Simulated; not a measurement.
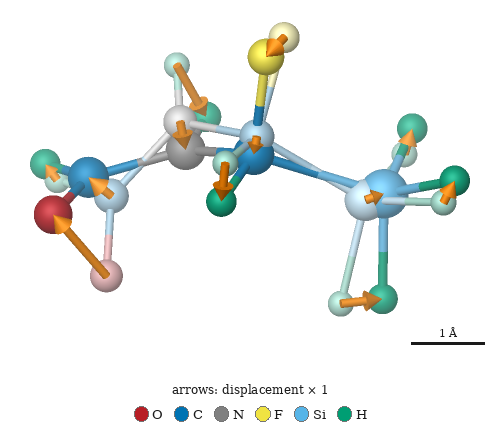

A relaxation of C$_{2}$H$_{6}$FNOSi. The starting structure is drawn faded, the final one solid; orange arrows show the displacements, at their true length. The two geometries are superimposed by the best rigid fit.

A ball-and-stick model, seen at a tilt.

The run prepares the start of a later molecular dynamics calculation, from a guessed geometry.

The calculation used RKS PBE-D4/6-31G. Set-up: no spin polarisation; force threshold 0.02 eV/Å; at most 40 steps.

Question: What happened in the run?

Answer: The atom that moves furthest after the best rigid fit is the O atom (1.25 Å). By element the largest moves are O 1.25 Å, H 0.94 Å, F 0.47 Å, C 0.43 Å, N 0.42 Å, Si 0.27 Å. Among the contacts that change: C–Si 1.819 → 1.945 Å, H–N 0.946 → 1.020 Å, C–F 1.430 → 1.478 Å, H–Si 1.480 → 1.514 Å. Among the angles between lasting bonds that change: N–C–F 100.4° → 110.4°, C–N–C 117.8° → 122.4°, O–C–H 118.7° → 123.1°. Among other motions, groups turn about C–N by about 55°. The energy falls by 16.0 kcal/mol in 12 accepted moves (14 points after the start). Largest force component: 5.2 eV/Å at the start, 0.019 eV/Å at the end. The line search rejected the trial steps at points 2, 13 of the run, counted from 0.

The PBE-D4/6-31G relaxation behind this (12 atoms in its input) took 32 s of wall time on one thread of Intel Xeon 6975P-C (Granite Rapids), with a peak memory of 0.2 GiB. Command: `dft run input.yaml --threads 1 --pin off --max-ram 2048MiB --backend cpu --events-out ev --progress --plain --runs-dir out`. The host was shared, and the program was a development build.
